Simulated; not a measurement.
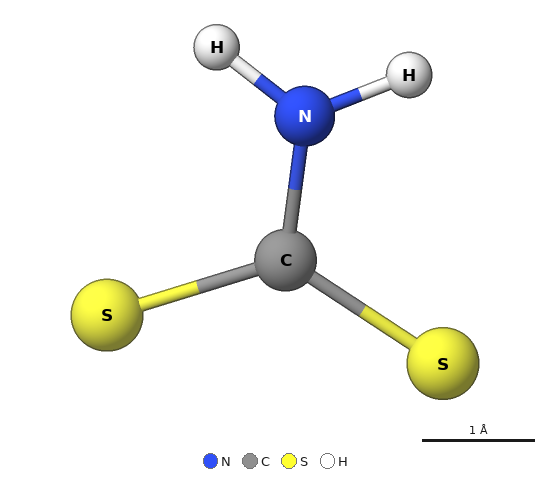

Figure made from data computed with an electronic-structure code.

Ball-and-stick drawing of a structure. Every bond is drawn as one stick, whatever its order.

Charge −1, singlet.

Identify the structure.

The species is CH2NS2(-). SMILES: `NC(=S)[S-]`. It has no ring. Coordination, clear cases only: 1 C trigonal planar.

The PBE0-D4/def2-TZVPD relaxation behind this (6 atoms in its input) took 40 s on 2 threads of Arm Neoverse V2. The host was shared, so the time is rough. The program was a development build.
